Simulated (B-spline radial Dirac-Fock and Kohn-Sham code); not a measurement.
The lawrencium atom, N1 (4s) edge at 2155.6 eV (a computed orbital energy). The calculation used the first Born approximation on oscillator strengths in a Dirac–Hartree–Slater potential with a Latter tail, continuum alone (no white lines or fine structure) (a B-spline radial code).

Predict the main features of the following plot. Energy-differential cross section of an inner-shell edge in electron energy loss, for the beam voltage and collection angle in the key.

The spectrum shows a delayed maximum about 150 eV above the edge: 0.28 b/eV just above threshold, 0.30 b/eV at most and 0.26 b/eV 300 eV higher, for 120 kV, 100 mrad. Integrated over the first 100 eV that is 28.8 b. For 60 kV, 50 mrad the peak is 0.20 b/eV.

Here it is:

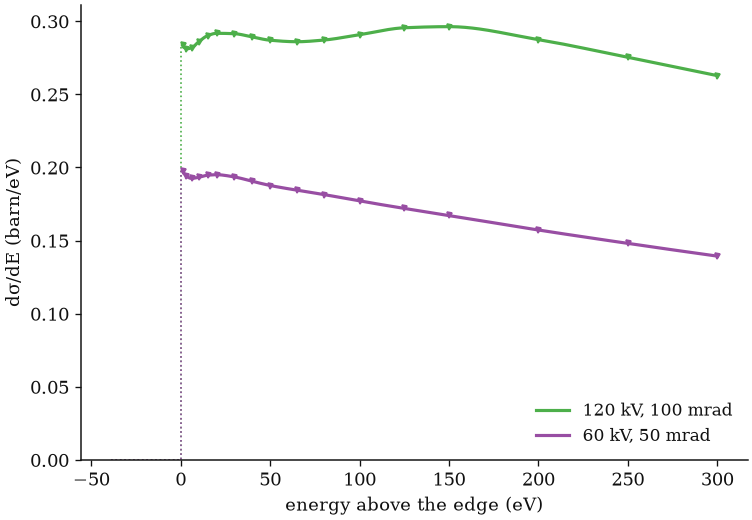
